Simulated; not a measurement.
**CH5ClO2Si: geometry optimisation in Python**

The task is a geometry optimisation, for CH5ClO2Si.

Computed with the Python package of the program. Level of theory: PBE0/6-31G*.

## 1. The system

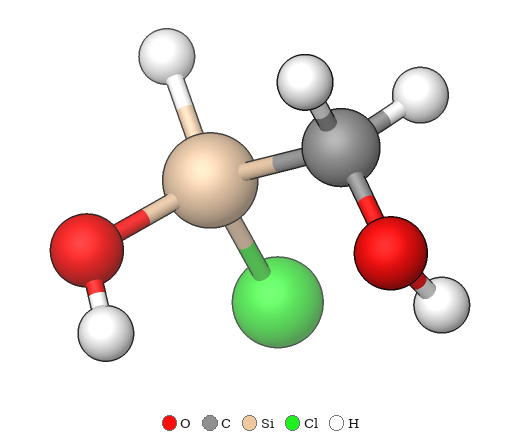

The starting structure, viewed from a chosen angle; oxygen red, carbon grey, silicon light orange, chlorine green, hydrogen white.

No structure file is read: the coordinates are typed or built in the script.

## 2. The script

opt_ch5clo2si.py

```python
# -*- coding: utf-8 -*-
'''Minimum-energy structure of CH5ClO2Si.'''

import warnings

import dft as az
from ase import Atoms
import numpy as np

params = {
    'basis_set': '6-31G*',
    'xc': 'PBE0',
}

warnings.simplefilter('ignore', az.DeckWarning)

atoms = Atoms(['O', 'C', 'Si', 'O', 'Cl', 'H', 'H', 'H', 'H', 'H'], positions=[
    [0.7132, 0.8204, -1.4845],
    [0.6956, 0.7802, -0.0618],
    [-0.4373, -0.4935, 0.7528],
    [-0.0512, -2.0354, 0.2406],
    [-2.3323, -0.1177, 0.1709],
    [-0.2173, 1.2118, -1.7514],
    [1.7647, 0.5744, 0.2173],
    [0.5022, 1.7969, 0.3202],
    [-0.3354, -0.41, 2.2877],
    [-0.2191, -2.1784, -0.6889],
])
mol = az.Crystal.molecule_from_ase(atoms)

model = mol.calculation()
model = model.basis(gaussian=params['basis_set'])
model = model.functional(params['xc'])
symbols = [site.symbol for site in mol.cartesian_sites]
start = np.array([site.position_ang for site in mol.cartesian_sites], dtype=float)
def progress(event):
    if event['event'] == 'relax_step':
        row = event['data']
        print(f'step {row["step"]:3d}  E = {row["lagrangian_ev"]:.6f} eV  max force {row["allowed_force_max_ev_ang"]:.4f} eV/A')


summary = model.relax(force_tolerance=0.01).session().plan().execute(on_event=progress).report
end = np.array(summary['positions_ang'])

print('reference energy %16.6f eV' % summary['reference_energy_ev'])
print('total energy     %16.6f eV' % summary['free_energy_ev'])
print('occupied (up, down):', summary['n_occupied'], ' virtual:', summary['n_virtual'], ' frozen:', summary['n_frozen'])

print('final positions (A) and the move of each atom')
for symbol, xyz, old in zip(symbols, end, start):
    print(f'{symbol:2s} {xyz[0]:10.5f} {xyz[1]:10.5f} {xyz[2]:10.5f}   {np.linalg.norm(xyz - old):7.4f}')

charges = summary['charge_distribution']
print('dipole moment', round(4.803205 * float(np.linalg.norm(charges['dipole_moment_e_ang'])), 3), 'D')
print('Mulliken:', [(s, round(q, 3)) for s, q in zip(symbols, charges['mulliken_charges_e'])])
with open('ch5clo2si_opt.xyz', 'w') as handle:
    handle.write(f'{len(symbols)}\nrelaxed CH5ClO2Si\n')
    handle.writelines(f'{s:2s} {x:11.6f} {y:11.6f} {z:11.6f}\n' for s, (x, y, z) in zip(symbols, end))
```

## 3. The calls as engine input

The engine receives this input:

```yaml
crystal:
  periodic: [false, false, false]
  atoms:
    - { symbol: O, position_ang: [0.7132, 0.8204, -1.4845] }
    - { symbol: C, position_ang: [0.6956, 0.7802, -0.0618] }
    - { symbol: Si, position_ang: [-0.4373, -0.4935, 0.7528] }
    - { symbol: O, position_ang: [-0.0512, -2.0354, 0.2406] }
    - { symbol: Cl, position_ang: [-2.3323, -0.1177, 0.1709] }
    - { symbol: H, position_ang: [-0.2173, 1.2118, -1.7514] }
    - { symbol: H, position_ang: [1.7647, 0.5744, 0.2173] }
    - { symbol: H, position_ang: [0.5022, 1.7969, 0.3202] }
    - { symbol: H, position_ang: [-0.3354, -0.41, 2.2877] }
    - { symbol: H, position_ang: [-0.2191, -2.1784, -0.6889] }
basis:
  gaussian:
    orbitals: "6-31G*"
hamiltonian:
  xc: pbe0
relax:
  f_tol: 0.01
```

## 4. The run

Command:

```console
> python opt_ch5clo2si.py
```

The program printed:

```text
step   1  E = -25600.554995 eV  max force 3.0747 eV/A
step   2  E = -25600.812376 eV  max force 1.0050 eV/A
step   3  E = -25600.842823 eV  max force 0.3888 eV/A
step   4  E = -25600.853247 eV  max force 0.2096 eV/A
step   5  E = -25600.859016 eV  max force 0.1579 eV/A
step   6  E = -25600.860545 eV  max force 0.1357 eV/A
step   7  E = -25600.861946 eV  max force 0.0906 eV/A
step   8  E = -25600.863362 eV  max force 0.0575 eV/A
step   9  E = -25600.864338 eV  max force 0.0859 eV/A
step  10  E = -25600.865261 eV  max force 0.0717 eV/A
step  11  E = -25600.865822 eV  max force 0.0611 eV/A
step  12  E = -25600.866181 eV  max force 0.0556 eV/A
step  13  E = -25600.866287 eV  max force 0.0216 eV/A
step  14  E = -25600.866347 eV  max force 0.0190 eV/A
step  15  E = -25600.866356 eV  max force 0.0059 eV/A
reference energy    -25600.866379 eV
total energy        -25600.866379 eV
occupied (up, down): [29, 29]  virtual: [64, 64]  frozen: 0
final positions (A) and the move of each atom
O     0.60691    0.54428   -1.43569    0.2999
C     0.70013    0.77869   -0.02600    0.0361
Si   -0.46024   -0.46212    0.79656    0.0585
O    -0.13937   -1.93705    0.13772    0.1674
Cl   -2.37543    0.18396    0.29780    0.3301
H    -0.23952    0.90862   -1.73146    0.3046
H     1.73881    0.56194    0.24805    0.0421
H     0.51094    1.82972    0.23192    0.0946
H    -0.40772   -0.60003    2.26846    0.2042
H     0.14859   -1.85932   -0.78445    0.4961
dipole moment 1.99 D
Mulliken: [('O', -0.637), ('C', -0.325), ('Si', 0.737), ('O', -0.69), ('Cl', -0.302), ('H', 0.428), ('H', 0.207), ('H', 0.189), ('H', -0.058), ('H', 0.45)]
```

Run time: 84 s. Hardware: 1 thread of Arm Neoverse V1, shared host; peak memory 0.27 GiB.

ch5clo2si_opt.xyz, as written:

```xyz
10
relaxed CH5ClO2Si
O     0.606908    0.544279   -1.435689
C     0.700126    0.778694   -0.026000
Si   -0.460242   -0.462116    0.796559
O    -0.139373   -1.937048    0.137717
Cl   -2.375426    0.183955    0.297805
H    -0.239518    0.908623   -1.731463
H     1.738814    0.561942    0.248045
H     0.510941    1.829721    0.231920
H    -0.407724   -0.600027    2.268457
H     0.148594   -1.859323   -0.784450
```

Lines on the test bed's own set-up are left out of the output.

A comment line of the script is reworded here; the code is as run.

## 5. Size and end state of the run

The report of the run holds:

```csv
item,value
SCF cycles in all,126
orbitals,93
total energy (eV),-25600.86638
```

## 6. The relaxation, step by step

Step by step:

```
step  energy from step 1 (eV)  largest force component (eV/Å)
   1                   0.0000                          3.0747
   2                  -0.2574                          1.0050
   3                  -0.2878                          0.3888
   4                  -0.2983                          0.2096
   5                  -0.3040                          0.1579
   6                  -0.3056                          0.1357
   7                  -0.3070                          0.0906
   8                  -0.3084                          0.0575
   9                  -0.3093                          0.0859
  10                  -0.3103                          0.0717
  11                  -0.3108                          0.0611
  12                  -0.3112                          0.0556
  13                  -0.3113                          0.0216
  14                  -0.3114                          0.0190
  15                  -0.3114                          0.0059
```

Step 1 is the start.

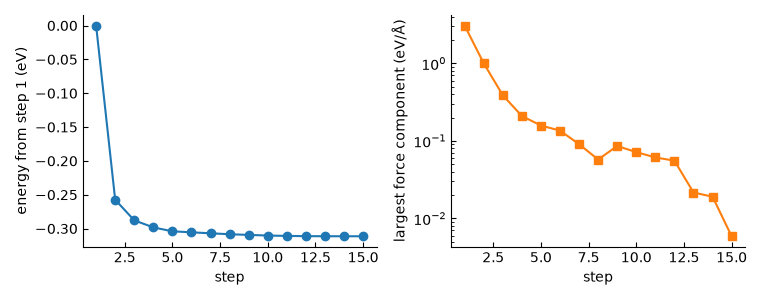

Energy and largest force along the relaxation.

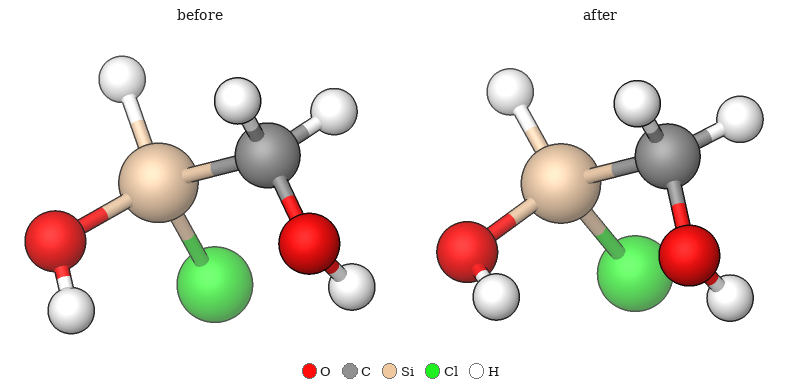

The structure before (left) and after (right) the relaxation, drawn at the same scale.

Before: Bond lengths: O1–C2 1.423 Å, C2–Si3 1.889 Å, Si3–O4 1.670 Å, Si3–Cl5 2.018 Å, O1–H6 1.044 Å, C2–H7 1.124 Å, C2–H8 1.103 Å, Si3–H9 1.541 Å, O4–H10 0.955 Å. Angles: O1–C2–Si3 117.2°, O1–C2–H7 104.0°, O1–C2–H8 108.8°, Si3–C2–H7 109.9°, Si3–C2–H8 111.5°, H7–C2–H8 104.4°, C2–O1–H6 104.8°, C2–Si3–O4 110.6°, C2–Si3–Cl5 108.3°, C2–Si3–H9 110.7°, O4–Si3–Cl5 107.5°, O4–Si3–H9 109.9°, Cl5–Si3–H9 109.8°, Si3–O4–H10 113.3°.

After: Bond lengths: O1–C2 1.432 Å, C2–Si3 1.888 Å, Si3–O4 1.647 Å, Si3–Cl5 2.082 Å, O1–H6 0.968 Å, C2–H7 1.096 Å, C2–H8 1.099 Å, Si3–H9 1.479 Å, O4–H10 0.969 Å. Angles: O1–C2–Si3 106.3°, O1–C2–H7 106.0°, O1–C2–H8 112.1°, Si3–C2–H7 110.1°, Si3–C2–H8 114.9°, H7–C2–H8 107.1°, C2–O1–H6 107.2°, C2–Si3–O4 107.1°, C2–Si3–Cl5 104.9°, C2–Si3–H9 118.2°, O4–Si3–Cl5 111.2°, O4–Si3–H9 107.9°, Cl5–Si3–H9 107.5°, Si3–O4–H10 111.5°.

## 7. What came out

| quantity | value |
| --- | --- |
| total energy | -25600.8664 eV |
| dipole moment | 1.99 D |
| moves of the relaxation | 14 |
| energy gained | 0.311 eV |
| last largest force component | 0.0059 eV/Å |

In words: After 14 moves the largest shift is 0.496 Å, of atom 10 (H). The end point is the stationary point reached from this start; no frequency run checks that it is a minimum, and the basis set is modest.
